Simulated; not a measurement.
# The 1T-PbCl2 bilayer (AA) between two gates, part 2 of 3

Aim: screening and gap of the neutral 1T-PbCl2 bilayer (AA) between oppositely charged gates.

Plane-wave DFT, LDA, built-in PAW (the session's first sound run).

So far, gap on the k-mesh (eV): step 2 (relaxing the slab) 2.58.

### 3. Gated layer, displacement field 0

The slab is cut off from its images along the normal. Two sheets of opposite charge stand for the gates, so the stack stays neutral in a displacement field; barriers ahead of the sheets keep electrons from leaking to them. The uncharged case sets the zero.

The cell differs from the one that the last finished run ended in (c 48.789 → 47.388 Å).

input.yaml reads:

```yaml
crystal:
  lattice:
    - [4.2360550438, 0.0, 0.0]
    - [-2.1180275219, 3.6685312798, 0.0]
    - [0.0, 0.0, 47.388385309]
  atoms:
    - { symbol: Cl, position: [0.6666666667, 0.3333333333, 0.4104381247] }
    - { symbol: Pb, position: [0.0, 0.0, 0.4417442331] }
    - { symbol: Cl, position: [0.3333333333, 0.6666666667, 0.4731171752] }
    - { symbol: Cl, position: [0.6666666667, 0.3333333333, 0.5268828248] }
    - { symbol: Pb, position: [0.0, 0.0, 0.5582557669] }
    - { symbol: Cl, position: [0.3333333333, 0.6666666667, 0.5895618753] }
  periodic: [true, true, false]
  symmetry: { detect: true }
kpoints:
  mp_grid: { grid: [24, 24, 1] }
  band_path:
    path: [[0, 0, 0], [0.5, 0, 0], [0.33333333, 0.33333333, 0], [0, 0, 0]]
    npoints: 16
hamiltonian:
  xc: lda
scf:
  occupations: { method: fermi_dirac, width: 0.05 }
  convergence: { dr2_threshold: 1.0e-10 }
output:
  forces: true
  eigenvalues: true
  dos: { projected: true, e_range: [-3, 3], de: 0.01 }
  write_potential: true
  write_density: true
  volumetric_format: npy
  elf: true
external_charges:
  - { charge: 0, barrier: 10, axis: 3, height: 31.438, sigma: 0.25 }
  - { charge: 0, barrier: 10, axis: 3, height: 15.95, sigma: 0.25 }
```

The run is started by

```bash
> dft run input.yaml --threads 4 --pin off --max-ram 6144MiB --backend cpu --events-out ev --progress --plain --runs-dir out
```

Numbers of over 12 decimals in the logs are rounded to 6 here.

The program printed:

```text
[...]
Crystal: 6 atoms, lattice volume = 736.420 Å³
Basis set: ecut = 420 eV, 14337 PW (Γ)
Bands: 34, of which v1, the nominal top of the filled ones, is band 28 counted from 1 (27 counted from 0)
Symmetry: 6 space group operations
k-points: 61 of 576 (time reversal used)
[...]
SCF iter   1: F=—  HF=-27387.149192 eV  |F-HF|=—  |Δ(HF+E_count)|=         —  Δρ=2.94e-3  dr2=9.19e-2  ethr=1.77e-3  ⟨swp⟩=18.0  Hψ=17374  notcnv=0
[...]
SCF iter  12: F=-27387.120138 eV  HF=-27387.120138 eV  |F-HF|=2.07e-10  |Δ(HF+E_count)|=  4.73e-11  Δρ=2.14e-8  dr2=5.45e-12  ethr=1.00e-12  ⟨swp⟩=18.8  Hψ=17905  notcnv=0
SCF 1 converged in 12 iterations: F = -27387.120138 eV  dr2 = 5.45e-12
[...]
NSCF: frozen V_eff on 49 k-points
[...]
SCF converged after 12 iterations
Free energy (F): -27387.120138 eV
[...]
Internal energy: -27387.120138 eV  (E = F + TS)
E sigma→0 (E₀):  -27387.120138 eV
Fermi energy:    -5.846610 eV
[...]
--- Forces (eV/Å), atoms and charges each counted from 1 ---
  atom   1  Cl     0.00000000     0.00000000     0.00399854
  atom   2  Pb     0.00000000    -0.00000000     0.00039719
  atom   3  Cl     0.00000000    -0.00000000    -0.00196392
  atom   4  Cl     0.00000000     0.00000000     0.00196277
  atom   5  Pb     0.00000000     0.00000000    -0.00039590
  atom   6  Cl     0.00000000    -0.00000000    -0.00400252
  external charge   1     0.00000000     0.00000000     0.00263906
  external charge   2     0.00000000     0.00000000    -0.00263571
  max |Σ_I F_I| component, the external charges' with the atoms': 4.93e-7 eV/Å
--- Band table (eV; the first three rows and the last of 61) ---
  k-point 0: bands = [... 24 lower, -8.7041, -8.4941, -8.2037, -7.5932, -4.6043, -4.4208, -2.6519, -2.6519, ... 2 higher]
  k-point 1: bands = [... 24 lower, -8.6917, -8.4788, -8.1443, -7.5939, -4.5550, -4.3773, -2.6666, -2.6348, ... 2 higher]
  k-point 2: bands = [... 24 lower, -8.6640, -8.4411, -8.0014, -7.5984, -4.4187, -4.2531, -2.7234, -2.6558, ... 2 higher]
  k-point 60: bands = [... 24 lower, -8.4189, -8.4189, -7.4957, -7.1800, -2.4122, -2.4122, -2.1331, -2.1331, ... 2 higher]
```

Run time: 66 s. Hardware: 4 threads of Arm Neoverse V2, shared host; peak memory 1.7 GiB; 4.3 min of CPU time.

This step gave:

```yaml
gap_on_the_k_mesh: 2.576 eV
gap_along_the_path: 2.576 eV
smallest_direct_gap_along_the_path: 2.989 eV
gap_the_smaller_of_path_and_mesh: 2.576 eV
potential_beyond_the_upper_barrier_and_gate_less_the_barrier_from_the_fermi_level: 5.847 eV
```

Running mean over a fixed 2.5 Å (it still follows the layers) of the planar mean; beyond a gate it holds the 10 eV model barrier. Electron's electrostatic potential energy less the Fermi level against z:

```
z (Å)  electron's electrostatic potential energy less the Fermi level (eV)
  5.0                                                                 15.8
  7.5                                                                 15.8
 10.0                                                                 15.8
 12.5                                                                 15.8
 15.0                                                                 14.6
 17.5                                                                 5.54
 20.0                                                                -3.78
 22.5                                                               -0.986
 25.0                                                                -1.50
 27.5                                                                -3.34
 30.0                                                                 5.74
 32.5                                                                 14.9
 35.0                                                                 15.8
 37.5                                                                 15.8
 40.0                                                                 15.8
 42.5                                                                 15.8
```

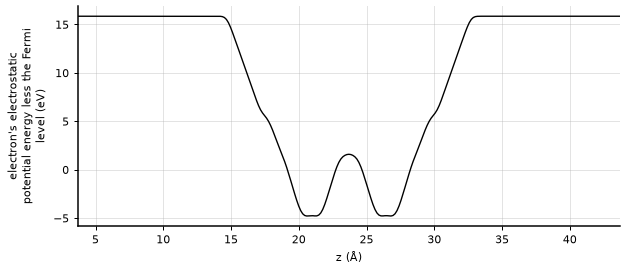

Electron's electrostatic potential energy less the Fermi level, plotted against z.

The density of states has structure finer than the step of the table below, so its rows give means over 0.25 eV, whole bins alone (the curve runs from -3 to 3 eV). Peaks (eV: height): -2.970: 36.6, -2.890: 21.4, -2.730: 14.9, -2.560: 22.4, -1.750: 16.1, -1.650: 23.0, -1.570: 17.0.

Density of states against energy, zero at the Fermi level of the run, which the smearing sets inside the gap; means over each step:

```
energy (eV)  density of states (states/eV a cell)
      -2.75                                  10.3
      -2.50                                  7.13
      -2.25                                 0.231
      -2.00                                  1.08
      -1.75                                  9.39
      -1.50                                  4.83
      -1.25                                 0.213
      -1.00                                     0
      -0.75                                     0
      -0.50                                     0
      -0.25                                     0
       0.00                                     0
       0.25                                     0
       0.50                                     0
       0.75                                     0
       1.00                                     0
       1.25                                 0.128
       1.50                                 0.549
       1.75                                 0.797
       2.00                                  1.39
       2.25                                  3.49
       2.50                                  4.21
       2.75                                  2.92
```

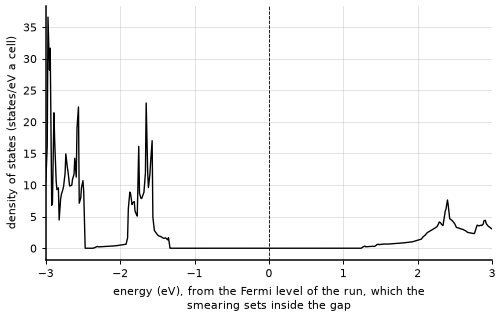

Density of states against energy.

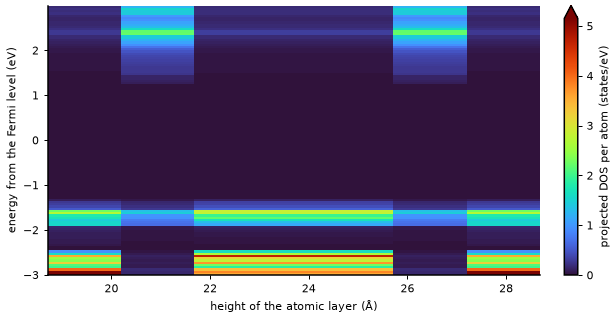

Projected DOS per atom over height of the atomic layer and energy from the Fermi level. Layers: Cl Pb Cl Cl Pb Cl from below.

The electronic bands at the labelled points (eV, zero at the Fermi level of the run, which the smearing sets inside the gap):

```
point  band 25  band 26  band 27  band 28  band 29  band 30  band 31  band 32
    Γ    -2.86    -2.65    -2.36    -1.75     1.24     1.43     3.19     3.19
    M    -2.78    -2.72    -1.82    -1.76     2.29     2.34     3.97     4.07
    K    -2.57    -2.57    -1.65    -1.33     3.43     3.43     3.71     3.71
    Γ    -2.86    -2.65    -2.36    -1.75     1.24     1.43     3.19     3.19
```

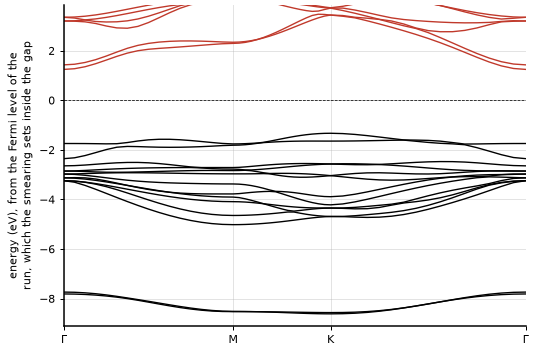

Electronic bands along the path; lines of filled and empty bands in two colours.

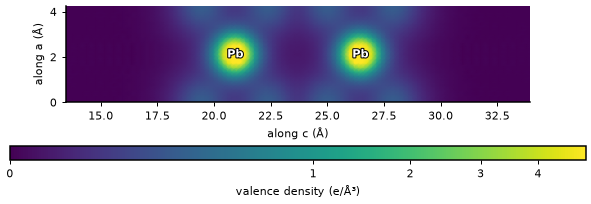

Valence density in the ca plane at fractional y = 0.000, with atoms of Pb within 0.2 Å of it. It is the smooth field of the valence electrons, not physical close to the nuclei. The map starts off the cell's origin, so that atoms lie inside it. The colour scale is stretched toward low values. The far vacuum is left out of the map.

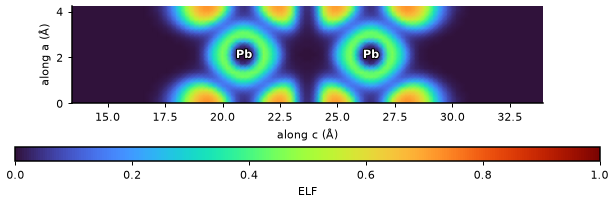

ELF in the ca plane at fractional y = 0.000, with atoms of Pb within 0.2 Å of it. It is the smooth field of the valence electrons, not physical close to the nuclei. The map starts off the cell's origin, so that atoms lie inside it. The far vacuum is left out of the map.

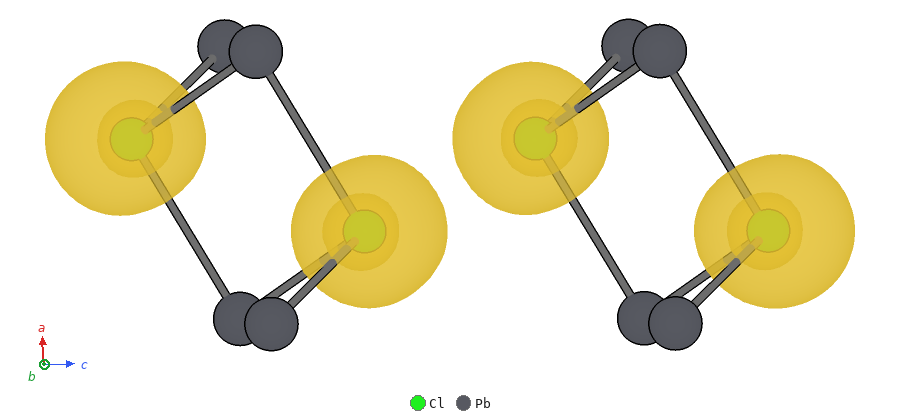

Surface of ELF = 0.81.

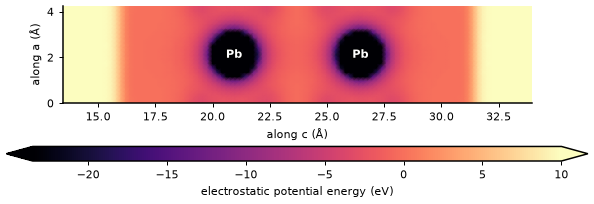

Electrostatic potential energy in the ca plane at fractional y = 0.000, with atoms of Pb within 0.2 Å of it. With pseudopotentials it is smooth inside the atoms' cores, unlike the true potential. The map starts off the cell's origin, so that atoms lie inside it. The far vacuum is left out of the map.

The gap, the smaller of path and mesh, is 2.576 eV.

### 4. Gated layer, displacement field 0.905 V/nm

Changes to input.yaml since step 3:

```diff
@@ -27,3 +27,2 @@
   eigenvalues: true
-  dos: { projected: true, e_range: [-3, 3], de: 0.01 }
   write_potential: true
@@ -31,5 +30,6 @@
   volumetric_format: npy
-  elf: true
 external_charges:
   - { charge: 0, barrier: 10, axis: 3, height: 31.438, sigma: 0.25 }
+  - { charge: -0.00777, axis: 3, height: 32.938, sigma: 0.5 }
   - { charge: 0, barrier: 10, axis: 3, height: 15.95, sigma: 0.25 }
+  - { charge: 0.00777, axis: 3, height: 14.45, sigma: 0.5 }
```

The program printed:

```text
[...]
Crystal: 6 atoms, lattice volume = 736.420 Å³
Basis set: ecut = 420 eV, 14337 PW (Γ)
Bands: 34, of which v1, the nominal top of the filled ones, is band 28 counted from 1 (27 counted from 0)
Symmetry: 6 space group operations
k-points: 61 of 576 (time reversal used)
[...]
SCF iter   1: F=—  HF=-27388.149721 eV  |F-HF|=—  |Δ(HF+E_count)|=         —  Δρ=1.41e-2  dr2=3.21e0  ethr=3.10e-3  ⟨swp⟩=17.6  Hψ=16960  notcnv=0
[...]
SCF iter  13: F=-27387.116659 eV  HF=-27387.116659 eV  |F-HF|=4.73e-11  |Δ(HF+E_count)|=  3.64e-12  Δρ=5.71e-8  dr2=8.18e-11  ethr=1.00e-12  ⟨swp⟩=23.0  Hψ=20372  notcnv=0
SCF 1 converged in 13 iterations: F = -27387.116659 eV  dr2 = 8.18e-11
[...]
SCF converged after 13 iterations
Free energy (F): -27387.116659 eV
[...]
Internal energy: -27387.116659 eV  (E = F + TS)
E sigma→0 (E₀):  -27387.116659 eV
Fermi energy:    -5.849544 eV
[...]
--- Forces (eV/Å), atoms and charges each counted from 1 ---
  atom   1  Cl     0.00000000     0.00000000    -0.01980077
  atom   2  Pb     0.00000000    -0.00000000     0.04720190
  atom   3  Cl     0.00000000    -0.00000000    -0.02485700
  atom   4  Cl     0.00000000     0.00000000    -0.02145008
  atom   5  Pb     0.00000000     0.00000000     0.04645541
  atom   6  Cl    -0.00000000    -0.00000000    -0.02723071
  external charge   1     0.00000000     0.00000000     0.00248137
  external charge   2     0.00000000     0.00000000    -0.00035154
  external charge   3     0.00000000     0.00000000    -0.00280462
  external charge   4     0.00000000     0.00000000     0.00035144
  max |Σ_I F_I| component, the external charges' with the atoms': 4.60e-6 eV/Å
--- Band table (eV; the first three rows and the last of 61) ---
  k-point 0: bands = [... 24 lower, -8.6749, -8.5070, -8.1916, -7.5886, -4.6279, -4.3979, -2.6793, -2.6793, ... 2 higher]
  k-point 1: bands = [... 24 lower, -8.6626, -8.4857, -8.1368, -7.5887, -4.5792, -4.3538, -2.6999, -2.6618, ... 2 higher]
  k-point 2: bands = [... 24 lower, -8.6358, -8.4404, -8.0023, -7.5905, -4.4443, -4.2283, -2.7673, -2.6126, ... 2 higher]
  k-point 60: bands = [... 24 lower, -8.4187, -8.4003, -7.5103, -7.1658, -2.4360, -2.4215, -2.1396, -2.1252, ... 2 higher]
```

It took 67 s on 4 threads; peak memory 1.6 GiB; 4.4 min of CPU time.

This step gave:

```yaml
gap_on_the_k_mesh: 2.538 eV
gap_along_the_path: 2.538 eV
smallest_direct_gap_along_the_path: 2.961 eV
gap_the_smaller_of_path_and_mesh: 2.538 eV
potential_beyond_the_upper_barrier_and_gate_less_the_barrier_from_the_fermi_level: 6.323 eV
```

Electronic bands along the path, in eV, zero at the Fermi level of the run, which the smearing sets inside the gap:

```
point  band 25  band 26  band 27  band 28  band 29  band 30  band 31  band 32
    Γ    -2.83    -2.66    -2.34    -1.74     1.22     1.45     3.17     3.17
    M    -2.74    -2.70    -1.85    -1.72     2.24     2.39     3.95     4.05
    K    -2.57    -2.55    -1.66    -1.32     3.41     3.43     3.71     3.72
    Γ    -2.83    -2.66    -2.34    -1.74     1.22     1.45     3.17     3.17
```

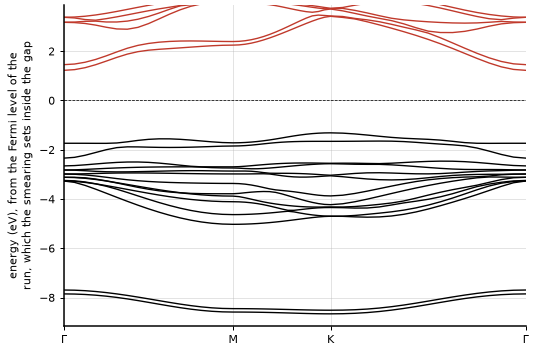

Electronic bands along the path; lines of filled and empty bands in two colours.

The gap, the smaller of path and mesh, is 2.538 eV.

### 5. Gated layer, displacement field 1.81 V/nm

Changes to input.yaml since step 4:

```diff
@@ -32,4 +32,4 @@
   - { charge: 0, barrier: 10, axis: 3, height: 31.438, sigma: 0.25 }
-  - { charge: -0.00777, axis: 3, height: 32.938, sigma: 0.5 }
+  - { charge: -0.01554, axis: 3, height: 32.938, sigma: 0.5 }
   - { charge: 0, barrier: 10, axis: 3, height: 15.95, sigma: 0.25 }
-  - { charge: 0.00777, axis: 3, height: 14.45, sigma: 0.5 }
+  - { charge: 0.01554, axis: 3, height: 14.45, sigma: 0.5 }
```

The program printed:

```text
[...]
Crystal: 6 atoms, lattice volume = 736.420 Å³
Basis set: ecut = 420 eV, 14337 PW (Γ)
Bands: 34, of which v1, the nominal top of the filled ones, is band 28 counted from 1 (27 counted from 0)
Symmetry: 6 space group operations
k-points: 61 of 576 (time reversal used)
[...]
--- Band table (eV; the first three rows and the last of 61) ---
  k-point 0: bands = [... 24 lower, -8.6147, -8.5404, -8.1608, -7.5752, -4.6803, -4.3477, -2.7357, -2.7357, ... 2 higher]
  k-point 1: bands = [... 24 lower, -8.6031, -8.5036, -8.1166, -7.5732, -4.6324, -4.3029, -2.7611, -2.7178, ... 2 higher]
  k-point 2: bands = [... 24 lower, -8.5780, -8.4389, -8.0040, -7.5679, -4.4991, -4.1760, -2.8341, -2.6661, ... 2 higher]
  k-point 60: bands = [... 24 lower, -8.4018, -8.3647, -7.5483, -7.1291, -2.4822, -2.4595, -2.1888, -2.0902, ... 2 higher]
[key lines of the parts left out:]
SCF converged after 13 iterations
Free energy (F): -27387.106222 eV
Fermi energy:    -5.854497 eV
```

Elapsed: 67 s, on 4 threads; peak memory 1.6 GiB.

The gap, the smaller of path and mesh, is 2.449 eV.

### 6. Gated layer, displacement field 2.71 V/nm

Changes to input.yaml since step 5:

```diff
@@ -32,4 +32,4 @@
   - { charge: 0, barrier: 10, axis: 3, height: 31.438, sigma: 0.25 }
-  - { charge: -0.01554, axis: 3, height: 32.938, sigma: 0.5 }
+  - { charge: -0.02331, axis: 3, height: 32.938, sigma: 0.5 }
   - { charge: 0, barrier: 10, axis: 3, height: 15.95, sigma: 0.25 }
-  - { charge: 0.01554, axis: 3, height: 14.45, sigma: 0.5 }
+  - { charge: 0.02331, axis: 3, height: 14.45, sigma: 0.5 }
```

The program printed:

```text
[...]
Crystal: 6 atoms, lattice volume = 736.420 Å³
Basis set: ecut = 420 eV, 14337 PW (Γ)
Bands: 34, of which v1, the nominal top of the filled ones, is band 28 counted from 1 (27 counted from 0)
Symmetry: 6 space group operations
k-points: 61 of 576 (time reversal used)
[...]
--- Band table (eV; the first three rows and the last of 61) ---
  k-point 0: bands = [... 24 lower, -8.5445, -8.5445, -8.1203, -7.5531, -4.7431, -4.2886, -2.8005, -2.8005, ... 2 higher]
  k-point 1: bands = [... 24 lower, -8.5339, -8.5206, -8.0879, -7.5481, -4.6957, -4.2434, -2.8284, -2.7825, ... 2 higher]
  k-point 2: bands = [... 24 lower, -8.5109, -8.4368, -8.0035, -7.5332, -4.5634, -4.1158, -2.9040, -2.7303, ... 2 higher]
  k-point 60: bands = [... 24 lower, -8.3725, -8.3164, -7.5998, -7.0797, -2.5398, -2.5135, -2.2496, -2.0407, ... 2 higher]
[key lines of the parts left out:]
SCF converged after 13 iterations
Free energy (F): -27387.088830 eV
Fermi energy:    -5.858909 eV
```

The job ended after 68 s (4 threads; peak memory 1.6 GiB; 4.5 min of CPU time).

The electronic bands at the labelled points (eV, zero at the Fermi level of the run, which the smearing sets inside the gap):

```
point  band 25  band 26  band 27  band 28  band 29  band 30  band 31  band 32
    Γ    -2.69    -2.69    -2.26    -1.69     1.12     1.57     3.06     3.06
    M    -2.63    -2.59    -1.94    -1.59     2.12     2.53     3.85     3.94
    K    -2.51    -2.46    -1.74    -1.22     3.32     3.35     3.61     3.82
    Γ    -2.69    -2.69    -2.26    -1.69     1.12     1.57     3.06     3.06
```

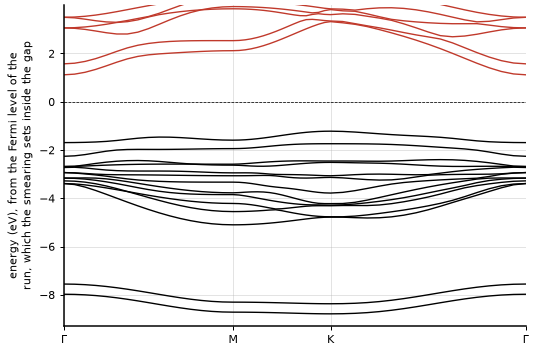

Electronic bands along the path; lines of filled and empty bands in two colours.

The gap, the smaller of path and mesh, is 2.337 eV.

### 7. Gated layer, displacement field 3.62 V/nm

Changes to input.yaml since step 6:

```diff
@@ -27,2 +27,3 @@
   eigenvalues: true
+  dos: { projected: true, e_range: [-3, 3], de: 0.01 }
   write_potential: true
@@ -30,6 +31,7 @@
   volumetric_format: npy
+  elf: true
 external_charges:
   - { charge: 0, barrier: 10, axis: 3, height: 31.438, sigma: 0.25 }
-  - { charge: -0.02331, axis: 3, height: 32.938, sigma: 0.5 }
+  - { charge: -0.03108, axis: 3, height: 32.938, sigma: 0.5 }
   - { charge: 0, barrier: 10, axis: 3, height: 15.95, sigma: 0.25 }
-  - { charge: 0.02331, axis: 3, height: 14.45, sigma: 0.5 }
+  - { charge: 0.03108, axis: 3, height: 14.45, sigma: 0.5 }
```

The program printed:

```text
[...]
Crystal: 6 atoms, lattice volume = 736.420 Å³
Basis set: ecut = 420 eV, 14337 PW (Γ)
Bands: 34, of which v1, the nominal top of the filled ones, is band 28 counted from 1 (27 counted from 0)
Symmetry: 6 space group operations
k-points: 61 of 576 (time reversal used)
[...]
--- Band table (eV; the first three rows and the last of 61) ---
  k-point 0: bands = [... 24 lower, -8.4700, -8.4700, -8.0762, -7.5228, -4.8103, -4.2267, -2.8686, -2.8686, ... 2 higher]
  k-point 1: bands = [... 24 lower, -8.4853, -8.4607, -8.0544, -7.5143, -4.7632, -4.1813, -2.8980, -2.8504, ... 2 higher]
  k-point 2: bands = [... 24 lower, -8.4400, -8.4322, -7.9983, -7.4892, -4.6316, -4.0535, -2.9751, -2.7980, ... 2 higher]
  k-point 60: bands = [... 24 lower, -8.3348, -8.2598, -7.6585, -7.0239, -2.6033, -2.5755, -2.3154, -1.9848, ... 2 higher]
[key lines of the parts left out:]
SCF converged after 14 iterations
Free energy (F): -27387.064485 eV
Fermi energy:    -5.862985 eV
```

Wall time 75 s (4 threads); peak memory 1.7 GiB.

Running mean over a fixed 2.5 Å (it still follows the layers) of the planar mean; beyond a gate it holds the 10 eV model barrier. The electron's electrostatic potential energy less the Fermi level by z:

```
z (Å)  electron's electrostatic potential energy less the Fermi level (eV)
    4                                                                 14.0
    6                                                                 14.0
    8                                                                 14.0
   10                                                                 14.0
   12                                                                 14.0
   14                                                                 14.0
   16                                                                 9.33
   18                                                                 3.66
   20                                                                -4.10
   22                                                                -3.44
   24                                                                 1.52
   26                                                                -4.48
   28                                                               -0.650
   30                                                                 6.60
   32                                                                 14.6
   34                                                                 17.7
   36                                                                 17.8
   38                                                                 17.8
   40                                                                 17.8
   42                                                                 17.8
```

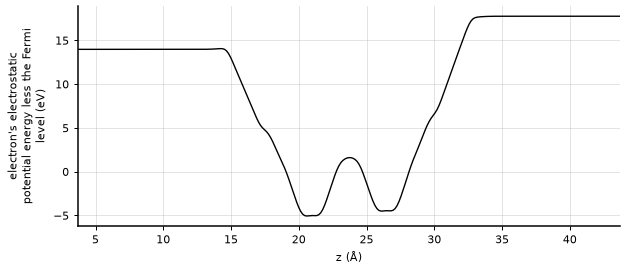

Electron's electrostatic potential energy less the Fermi level against z.

The gap, the smaller of path and mesh, is 2.214 eV.

(Part 2 of 3 ends here.)

[Logs are printed without paths, hosts, clocks, repeated set-up lines and the standing remarks that a program may print on its own settings, such as how far it seeks lower states.]

[Hosts, paths, dates, database ids (printed as entryN), source tags and the programs' standing remarks are cut or masked in the printed files.]

[Maps of the electrostatic potential energy from the program leave out the sawtooth potential of an applied field or a dipole correction, so their vacuum need not be flat; planar profiles and work functions include it.]
